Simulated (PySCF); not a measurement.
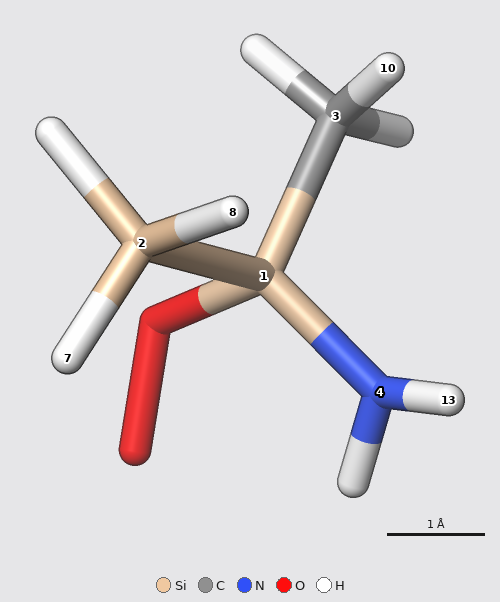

The input geometry (stick view, seen at a tilt; atoms are numbered from 1 in the order of the input).

# Run report: CH₈NO₂Si₂, geometry relaxation (part 1 of 2)

System: CH₈NO₂Si₂, multiplicity 2, SMILES C[Si](N)([SiH3])O[O].
Method: PBE0-D3(BJ)/def2-SVP geometry optimisation, gas phase (PySCF 2.14.0).

### Output
```
step   0  E = -826.14459648  max force = 0.066770
step   1  E = -826.15544133  max force = 0.016040
step   2  E = -826.15835541  max force = 0.005169
step   3  E = -826.15904316  max force = 0.002482
step   4  E = -826.15931474  max force = 0.002462
step   5  E = -826.15944837  max force = 0.001850
step   6  E = -826.15956684  max force = 0.000957
step   7  E = -826.15971875  max force = 0.001476
step   8  E = -826.15981880  max force = 0.002223
step   9  E = -826.16000506  max force = 0.004697
step  10  E = -826.16028054  max force = 0.002551
step  11  E = -826.16048471  max force = 0.001989
step  12  E = -826.16020728  max force = 0.008125
step  13  E = -826.16132832  max force = 0.002472
step  14  E = -826.16162626  max force = 0.002593
step  15  E = -826.16314621  max force = 0.005504
step  16  E = -826.16420248  max force = 0.005901
step  17  E = -826.16469371  max force = 0.004986
step  18  E = -826.16563083  max force = 0.005126
step  19  E = -826.16593541  max force = 0.003577
step  20  E = -826.16616539  max force = 0.003256
step  21  E = -826.16627039  max force = 0.002309
step  22  E = -826.16637012  max force = 0.001584
step  23  E = -826.16645718  max force = 0.001674
step  24  E = -826.16648570  max force = 0.001247
step  25  E = -826.16651203  max force = 0.000448
step  26  E = -826.16652032  max force = 0.000169
optimisation converged
```

### Trajectory as extended XYZ (Å, eV, eV/Å), 27 frames, from step=0 to step=26
```
14
Properties=species:S:1:pos:R:3:forces:R:3 step=0 energy=-22480.53952
Si   -0.3537   -0.0024    0.0721    1.6039   1.0915  -3.1596
Si    1.8446   -0.5862    0.5669    0.0276   0.4345  -0.3420
C    -0.4570    1.7314   -0.7613    0.9383  -0.8792   1.6578
N    -1.2240   -1.1561   -0.8078   -1.7242  -0.9046   1.5678
O    -1.0180    0.1543    1.5538   -2.2589  -0.6544   3.4334
O    -1.6451   -0.9123    2.0900    0.6487   1.0500  -0.6657
H     1.9327   -1.7759    1.4117   -0.0366  -0.5303   0.3728
H     2.5238   -0.8701   -0.7172    0.2535  -0.0962  -0.2870
H     2.5612    0.5303    1.2300    0.1406   0.1827   0.1276
H     0.1965    1.7550   -1.6204    0.3858  -0.0160  -0.6894
H    -1.4571    1.9750   -1.0507   -1.0725   0.1399  -0.3303
H    -0.0913    2.5034   -0.0603   -0.0484  -0.0753  -0.0502
H    -0.9762   -1.5909   -1.6609    0.3991  -0.3738  -0.9594
H    -1.8429   -1.7700   -0.2313    0.7430   0.6312  -0.6760
14
Properties=species:S:1:pos:R:3:forces:R:3 step=1 energy=-22480.83463
Si   -0.3583    0.0238    0.0720    0.3991   0.5531  -0.5071
Si    1.8651   -0.5492    0.5282    0.1159   0.0295   0.0119
C    -0.4183    1.7258   -0.7191    0.0600  -0.1953   0.2774
N    -1.2741   -1.1594   -0.7486   -0.2038  -0.0209  -0.2485
O    -1.1441    0.1384    1.6344   -0.1468  -0.2417  -0.1847
O    -1.6974   -1.0356    1.8400   -0.2784   0.0656   0.8248
H     1.9439   -1.7626    1.3867   -0.0084  -0.1020   0.0729
H     2.5712   -0.8421   -0.7581    0.0056  -0.0173  -0.0627
H     2.6011    0.5679    1.1967   -0.0015   0.0263   0.0291
H     0.2413    1.7491   -1.5995   -0.0284  -0.0146  -0.0951
H    -1.4393    1.9880   -1.0257   -0.0786  -0.0103  -0.0522
H    -0.0495    2.4942   -0.0224    0.0070  -0.0033   0.0505
H    -0.9942   -1.6040   -1.6104    0.0527   0.0152  -0.0986
H    -1.8538   -1.7489   -0.1607    0.1057  -0.0842  -0.0179
14
Properties=species:S:1:pos:R:3:forces:R:3 step=2 energy=-22480.91392
Si   -0.3666    0.0132    0.0541    0.1426   0.1611   0.1864
Si    1.8628   -0.5678    0.5214    0.0362  -0.0296   0.0386
C    -0.4350    1.7078   -0.7149    0.0159   0.0364   0.1092
N    -1.2655   -1.1590   -0.8148   -0.1281   0.1845   0.1522
O    -1.1471    0.1841    1.6330   -0.1484  -0.2572  -0.1449
O    -1.7090   -0.9130    2.0982    0.2006   0.2556  -0.2658
H     1.9303   -1.7906    1.3796   -0.0052  -0.0011  -0.0041
H     2.5711   -0.8591   -0.7681   -0.0108  -0.0059  -0.0029
H     2.5954    0.5471    1.2014   -0.0168  -0.0081   0.0034
H     0.2153    1.7416   -1.6038   -0.0331  -0.0006  -0.0263
H    -1.4616    1.9627   -1.0172   -0.0098  -0.0079  -0.0045
H    -0.0684    2.4701   -0.0088   -0.0092  -0.0174  -0.0064
H    -0.9141   -1.5416   -1.6824   -0.0636  -0.1404  -0.0067
H    -1.8140   -1.8101   -0.2643    0.0298  -0.1695  -0.0281
14
Properties=species:S:1:pos:R:3:forces:R:3 step=3 energy=-22480.93264
Si   -0.3542    0.0209    0.0456    0.1027   0.0282   0.0362
Si    1.8723   -0.5689    0.5252    0.0078  -0.0232   0.0193
C    -0.4350    1.7178   -0.7130    0.0165   0.0221   0.0184
N    -1.2651   -1.1608   -0.8037   -0.1277   0.0728   0.0755
O    -1.1518    0.1855    1.6095   -0.0621  -0.0638  -0.1040
O    -1.7087   -0.9180    2.0482    0.0584   0.0472  -0.0805
H     1.9284   -1.7922    1.3840   -0.0100   0.0069  -0.0082
H     2.5840   -0.8647   -0.7615   -0.0079  -0.0011   0.0051
H     2.6036    0.5433    1.2099   -0.0055  -0.0044   0.0042
H     0.2062    1.7610   -1.6082   -0.0253   0.0142  -0.0133
H    -1.4660    1.9660   -1.0074   -0.0036  -0.0096   0.0094
H    -0.0698    2.4778   -0.0044   -0.0011  -0.0135  -0.0002
H    -0.9553   -1.5689   -1.6764    0.0138  -0.0116   0.0094
H    -1.7950   -1.8135   -0.2341    0.0442  -0.0643   0.0287
14
Properties=species:S:1:pos:R:3:forces:R:3 step=4 energy=-22480.94003
Si   -0.3420    0.0327    0.0325    0.0216  -0.0257   0.0289
Si    1.8768   -0.5769    0.5250   -0.0109   0.0045   0.0036
C    -0.4400    1.7320   -0.7167    0.0140  -0.0215  -0.0731
N    -1.2740   -1.1589   -0.7801   -0.0252   0.0410  -0.1266
O    -1.1605    0.1895    1.5782    0.0018   0.1221   0.0482
O    -1.7072   -0.9241    1.9904   -0.0497  -0.0990   0.0925
H     1.9085   -1.7998    1.3848   -0.0126   0.0020  -0.0044
H     2.5904   -0.8839   -0.7573    0.0040   0.0005   0.0038
H     2.6138    0.5274    1.2155    0.0068  -0.0028   0.0022
H     0.1808    1.7909   -1.6253   -0.0098   0.0194   0.0038
H    -1.4790    1.9709   -0.9904   -0.0038  -0.0059   0.0225
H    -0.0709    2.4878   -0.0066    0.0083  -0.0041   0.0090
H    -0.9497   -1.5683   -1.6474   -0.0361  -0.0551  -0.0217
H    -1.7534   -1.8340   -0.1890    0.0916   0.0246   0.0112
14
Properties=species:S:1:pos:R:3:forces:R:3 step=5 energy=-22480.94366
Si   -0.3388    0.0348    0.0284    0.0339  -0.0349  -0.0369
Si    1.8771   -0.5773    0.5281   -0.0131   0.0101   0.0094
C    -0.4417    1.7341   -0.7202    0.0105  -0.0187  -0.0503
N    -1.2688   -1.1579   -0.7869   -0.0543  -0.0002  -0.0951
O    -1.1608    0.1929    1.5737   -0.0165   0.0702   0.0416
O    -1.6962   -0.9228    1.9988   -0.0099  -0.0517   0.0433
H     1.8977   -1.8016    1.3856   -0.0071  -0.0033   0.0001
H     2.5959   -0.8853   -0.7509    0.0026   0.0011   0.0017
H     2.6145    0.5228    1.2247    0.0069  -0.0041   0.0025
H     0.1730    1.8009   -1.6321   -0.0062   0.0051   0.0057
H    -1.4837    1.9691   -0.9857   -0.0049   0.0004   0.0189
H    -0.0721    2.4880   -0.0082    0.0047   0.0021   0.0045
H    -0.9756   -1.5791   -1.6603    0.0220   0.0357   0.0065
H    -1.7271   -1.8334   -0.1813    0.0312  -0.0119   0.0482
14
Properties=species:S:1:pos:R:3:forces:R:3 step=6 energy=-22480.94689
Si   -0.3395    0.0382    0.0233    0.0231  -0.0209  -0.0125
Si    1.8719   -0.5804    0.5309   -0.0096   0.0051   0.0128
C    -0.4478    1.7359   -0.7270    0.0017  -0.0089  -0.0194
N    -1.2706   -1.1545   -0.7937   -0.0492   0.0108  -0.0218
O    -1.1601    0.2015    1.5713   -0.0228   0.0407   0.0215
O    -1.6704   -0.9185    2.0184    0.0271  -0.0195  -0.0119
H     1.8761   -1.8065    1.3864   -0.0014  -0.0035   0.0006
H     2.5958   -0.8925   -0.7440    0.0026   0.0006   0.0004
H     2.6141    0.5121    1.2343    0.0026  -0.0036   0.0019
H     0.1562    1.8082   -1.6453   -0.0026  -0.0062   0.0013
H    -1.4940    1.9683   -0.9779   -0.0024   0.0058   0.0096
H    -0.0730    2.4883   -0.0159    0.0021   0.0032  -0.0030
H    -0.9735   -1.5689   -1.6692    0.0156   0.0264   0.0054
H    -1.6917   -1.8457   -0.1779    0.0131  -0.0298   0.0151
14
Properties=species:S:1:pos:R:3:forces:R:3 step=7 energy=-22480.95102
Si   -0.3421    0.0484    0.0125   -0.0192   0.0135   0.0453
Si    1.8578   -0.5890    0.5400   -0.0028  -0.0111   0.0089
C    -0.4647    1.7411   -0.7448   -0.0106   0.0044   0.0296
N    -1.2825   -1.1451   -0.8010    0.0201   0.0254   0.0759
O    -1.1587    0.2215    1.5644   -0.0163   0.0285  -0.0081
O    -1.5902   -0.9160    2.0519    0.0537  -0.0014  -0.0532
H     1.8222   -1.8181    1.3909    0.0077  -0.0015   0.0005
H     2.5942   -0.9123   -0.7247    0.0037   0.0011  -0.0009
H     2.6111    0.4852    1.2594   -0.0066   0.0017   0.0004
H     0.1102    1.8201   -1.6801    0.0046  -0.0216  -0.0074
H    -1.5200    1.9693   -0.9591    0.0029   0.0115  -0.0088
H    -0.0734    2.4925   -0.0411    0.0022   0.0068  -0.0152
H    -0.9656   -1.5336   -1.6821   -0.0181  -0.0111  -0.0190
H    -1.6048   -1.8787   -0.1727   -0.0211  -0.0462  -0.0481
14
Properties=species:S:1:pos:R:3:forces:R:3 step=8 energy=-22480.95374
Si   -0.3454    0.0525    0.0113   -0.0315   0.0132   0.0485
Si    1.8501   -0.5910    0.5474   -0.0002  -0.0208   0.0043
C    -0.4719    1.7418   -0.7529   -0.0089   0.0085   0.0410
N    -1.2892   -1.1404   -0.8035    0.0398   0.0010   0.1143
O    -1.1570    0.2287    1.5660   -0.0169   0.0205  -0.0343
O    -1.5350   -0.9214    2.0696    0.0476  -0.0017  -0.0436
H     1.8019   -1.8213    1.3962    0.0092   0.0011  -0.0008
H     2.5938   -0.9168   -0.7124    0.0027   0.0026  -0.0007
H     2.6042    0.4776    1.2740   -0.0088   0.0052   0.0004
H     0.0918    1.8145   -1.6953    0.0039  -0.0206  -0.0110
H    -1.5293    1.9716   -0.9549    0.0042   0.0087  -0.0143
H    -0.0710    2.4962   -0.0580    0.0038   0.0039  -0.0168
H    -0.9735   -1.5121   -1.6928   -0.0230   0.0019  -0.0240
H    -1.5761   -1.8945   -0.1812   -0.0218  -0.0234  -0.0630
14
Properties=species:S:1:pos:R:3:forces:R:3 step=9 energy=-22480.95881
Si   -0.3724    0.0685    0.0171   -0.0745  -0.0058   0.0001
Si    1.7994   -0.6034    0.6041    0.0148  -0.0954  -0.0028
C    -0.5209    1.7308   -0.7991    0.0120   0.0366   0.0425
N    -1.3313   -1.1164   -0.8146    0.2415  -0.1669   0.1888
O    -1.1523    0.2563    1.5866   -0.0036  -0.0516  -0.1164
O    -1.1117   -0.9138    2.1874   -0.0624   0.0195   0.0414
H     1.6907   -1.8415    1.4362    0.0400   0.0173  -0.0253
H     2.5943   -0.9299   -0.6237   -0.0059   0.0245  -0.0076
H     2.5382    0.4416    1.3782   -0.0179   0.0267  -0.0045
H    -0.0273    1.7423   -1.7827   -0.0071  -0.0004  -0.0237
H    -1.5848    1.9792   -0.9341    0.0036  -0.0052  -0.0315
H    -0.0551    2.5102   -0.1764    0.0081  -0.0137  -0.0111
H    -1.0657   -1.3461   -1.7694   -0.0702   0.1368  -0.0282
H    -1.4075   -1.9925   -0.2962   -0.0782   0.0776  -0.0216
14
Properties=species:S:1:pos:R:3:forces:R:3 step=10 energy=-22480.96631
Si   -0.3606    0.0589    0.0231   -0.0417  -0.0246   0.0005
Si    1.8281   -0.5924    0.5789   -0.0036  -0.0294  -0.0048
C    -0.4900    1.7331   -0.7750    0.0181   0.0020   0.0133
N    -1.3095   -1.1268   -0.8050    0.0555  -0.1157   0.1312
O    -1.1585    0.2413    1.5828   -0.0229  -0.0059  -0.0907
O    -1.3267   -0.9402    2.1314    0.0055  -0.0078   0.0192
H     1.7715   -1.8288    1.4175    0.0081   0.0042  -0.0038
H     2.5967   -0.9056   -0.6693   -0.0066   0.0115  -0.0018
H     2.5649    0.4733    1.3269   -0.0050   0.0108   0.0019
H     0.0462    1.7587   -1.7363   -0.0049   0.0036  -0.0121
H    -1.5478    1.9785   -0.9563    0.0037  -0.0113  -0.0100
H    -0.0539    2.5059   -0.1234    0.0096  -0.0105  -0.0053
H    -1.0454   -1.4212   -1.7405   -0.0203   0.1046  -0.0055
H    -1.5216   -1.9495   -0.2412    0.0044   0.0685  -0.0321
14
Properties=species:S:1:pos:R:3:forces:R:3 step=11 energy=-22480.97186
Si   -0.3658    0.0576    0.0299   -0.0420  -0.0191   0.0067
Si    1.8220   -0.5933    0.5894   -0.0078  -0.0206   0.0016
C    -0.4943    1.7251   -0.7822    0.0273  -0.0018  -0.0129
N    -1.3167   -1.1238   -0.8007    0.0770  -0.1023   0.0818
O    -1.1659    0.2441    1.5867   -0.0122  -0.0014  -0.0692
O    -1.2642   -0.9367    2.1553   -0.0068  -0.0072   0.0241
H     1.7714   -1.8334    1.4220    0.0096   0.0011  -0.0040
H     2.5961   -0.8949   -0.6581   -0.0076   0.0132  -0.0045
H     2.5493    0.4746    1.3440   -0.0034   0.0072   0.0011
H     0.0316    1.7342   -1.7498   -0.0050   0.0086  -0.0059
H    -1.5518    1.9754   -0.9571    0.0009  -0.0093  -0.0025
H    -0.0454    2.5032   -0.1461    0.0070  -0.0074  -0.0006
H    -1.0752   -1.3756   -1.7546   -0.0367   0.0965  -0.0066
H    -1.4977   -1.9711   -0.2653   -0.0005   0.0425  -0.0091
14
Properties=species:S:1:pos:R:3:forces:R:3 step=12 energy=-22480.96432
Si   -0.3997    0.0222    0.0881    0.0196   0.0404  -0.4178
Si    1.7883   -0.5946    0.6756   -0.0684   0.0183   0.0317
C    -0.5226    1.6368   -0.8298    0.0278  -0.0090  -0.1332
N    -1.3452   -1.1280   -0.7798    0.2077  -0.0761  -0.1628
O    -1.2289    0.2263    1.6174    0.2223  -0.0751   0.2131
O    -0.7862   -0.7990    2.3222   -0.2903   0.0460   0.2773
H     1.8247   -1.8766    1.4362    0.0329  -0.0275  -0.0398
H     2.6011   -0.7562   -0.5724    0.0108   0.0249  -0.0243
H     2.4175    0.4885    1.4969   -0.0117  -0.0207   0.0034
H    -0.0795    1.5244   -1.8340    0.0055   0.0215   0.0391
H    -1.5765    1.9261   -0.9585   -0.0179   0.0441   0.0369
H     0.0160    2.4455   -0.3164   -0.0314   0.0278   0.0373
H    -1.4191   -1.0177   -1.7863   -0.0882   0.0515   0.0462
H    -1.2963   -2.1124   -0.5457   -0.0188  -0.0660   0.0928
14
Properties=species:S:1:pos:R:3:forces:R:3 step=13 energy=-22480.99482
Si   -0.3816    0.0357    0.0649   -0.0552   0.0004   0.0023
Si    1.8088   -0.5916    0.6299   -0.0204   0.0173   0.0361
C    -0.4976    1.6746   -0.8087    0.0274  -0.0366  -0.0969
N    -1.3296   -1.1309   -0.7751    0.1271  -0.0006  -0.0930
O    -1.2099    0.2460    1.5993    0.0616   0.0408   0.0905
O    -1.0804   -0.8804    2.2681   -0.0392   0.0168   0.0083
H     1.8275   -1.8604    1.4160    0.0071  -0.0093  -0.0098
H     2.5942   -0.8012   -0.6291   -0.0072   0.0130  -0.0079
H     2.4790    0.4903    1.4186    0.0045  -0.0144   0.0048
H    -0.0082    1.6175   -1.7949    0.0027   0.0174   0.0203
H    -1.5523    1.9471   -0.9663   -0.0053   0.0131   0.0282
H    -0.0021    2.4703   -0.2334   -0.0121   0.0077   0.0189
H    -1.2619   -1.1653   -1.7863   -0.0875   0.0040  -0.0251
H    -1.3925   -2.0663   -0.3894   -0.0035  -0.0695   0.0233
14
Properties=species:S:1:pos:R:3:forces:R:3 step=14 energy=-22481.00293
Si   -0.3847    0.0287    0.0724   -0.0570  -0.0122  -0.0392
Si    1.8061   -0.5894    0.6401   -0.0183   0.0140   0.0308
C    -0.4982    1.6607   -0.8160    0.0189  -0.0315  -0.0791
N    -1.3243   -1.1388   -0.7740    0.1333  -0.0330  -0.0601
O    -1.2120    0.2502    1.6064    0.0623   0.0496   0.0808
O    -1.0441   -0.8565    2.2988   -0.0420   0.0099   0.0167
H     1.8461   -1.8696    1.4063    0.0022  -0.0105  -0.0113
H     2.5933   -0.7670   -0.6229   -0.0031   0.0109  -0.0064
H     2.4613    0.4906    1.4435    0.0020  -0.0146   0.0080
H    -0.0146    1.5901   -1.8042    0.0015   0.0166   0.0174
H    -1.5518    1.9400   -0.9695   -0.0048   0.0114   0.0234
H     0.0052    2.4596   -0.2523   -0.0127   0.0063   0.0208
H    -1.3259   -1.1222   -1.7876   -0.0836   0.0124  -0.0118
H    -1.3629   -2.0911   -0.4274    0.0015  -0.0293   0.0100
```

The PBE0-D3(BJ)/def2-SVP geometry optimisation behind this (14 atoms in its input) took 11 min on one thread of Arm Neoverse V1, with a peak memory of 0.7 GiB. The host was shared with other jobs.
